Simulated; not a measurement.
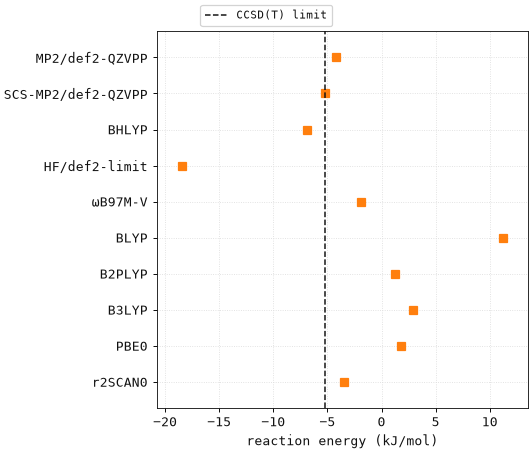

Electronic reaction energy of CH₄GeO (C[O][GeH]) [singlet] + CH₈OSi₂ (C[SiH2]O[SiH3]) → CH₄Ge ([CH3][GeH]) [singlet] + CH₈O₂Si₂ (CO[SiH2]O[SiH3]) (SMILES in brackets) at several levels (functionals in def2-TZVPP unless a basis is named), isolated molecules at PBE0-D4 triple-zeta geometries, minima by their frequencies, no zero-point or thermal terms. The line is frozen-core CCSD(T) at the basis limit (MP2 extrapolated from triple and quadruple zeta, plus CCSD(T) less MP2 in a smaller set). B2PLYP holds a correlation term that converges slowly with the basis, so part of the distance to the limit is basis error. No dispersion term is added to BHLYP, BLYP, B2PLYP, B3LYP, PBE0 and r2SCAN0. The distance of MP2/def2-QZVPP and SCS-MP2/def2-QZVPP to the limit includes basis error.

Q: What do zero-point energy and temperature add?

A: Zero-point change −1.3 kJ/mol; at 298.15 K and 1 bar the CCSD(T) limit plus thermal terms gives an enthalpy of reaction of −5.3 and a free energy of −6.9 kJ/mol (harmonic PBE0-D4 modes, ideal gas).

Q: Which level comes closest to the line (CCSD(T) limit), and which misses most?

A: Closest SCS-MP2/def2-QZVPP (−5.2 kJ/mol), against −5.2 kJ/mol; farthest BLYP (11.2 kJ/mol).

Known limits of this run: no scalar relativity up to krypton; outer-core shells are correlated without core-valence functions, which makes the correlated values less sure; one conformer of each flexible molecule.
